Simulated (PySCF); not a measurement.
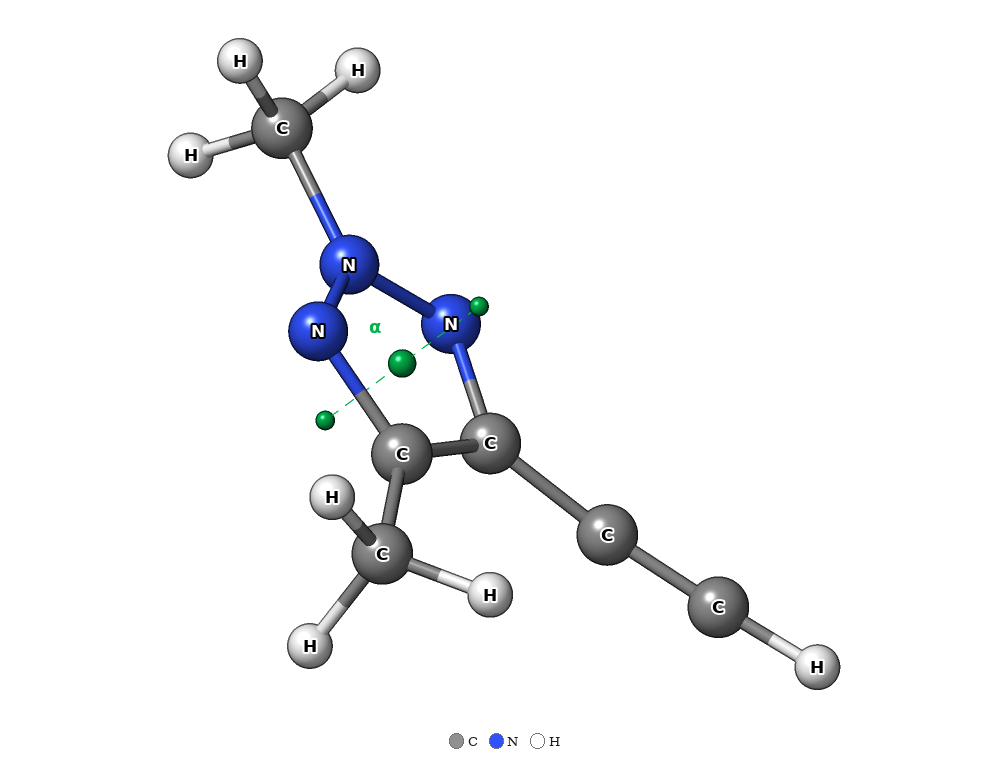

The small points mark where nucleus-independent chemical shifts (NICS) were computed: at the centre of each lettered ring and 1 Å above and below it. Geometry: a frame of a GFN2-xTB molecular-dynamics simulation, not a minimum. Properties computed with GIAO PBE0/pcSseg-1 NMR shielding, non-relativistic, gas phase (PySCF 2.14.0).

Give NICS(0), NICS(1) and the out-of-plane component NICS(1)zz for each ring (means of the two sides).

```json
{"ring": "α", "members": "C2N3", "NICS(0)": "−12.2", "NICS(1)": "−12.3", "NICS(1)zz": "−29.0"}
```

Values in ppm.

**What do the values say about the ring currents?**

Ring α: diatropic, as in an aromatic ring. NICS is one index among several.

Cost: the PBE0/pcSseg-1 NMR shielding run behind this (16 atoms in its input) needed 19 s (wall time) on one thread of Arm Neoverse V2, with a peak memory of 0.85 GiB. The host was shared, so the time is rough.
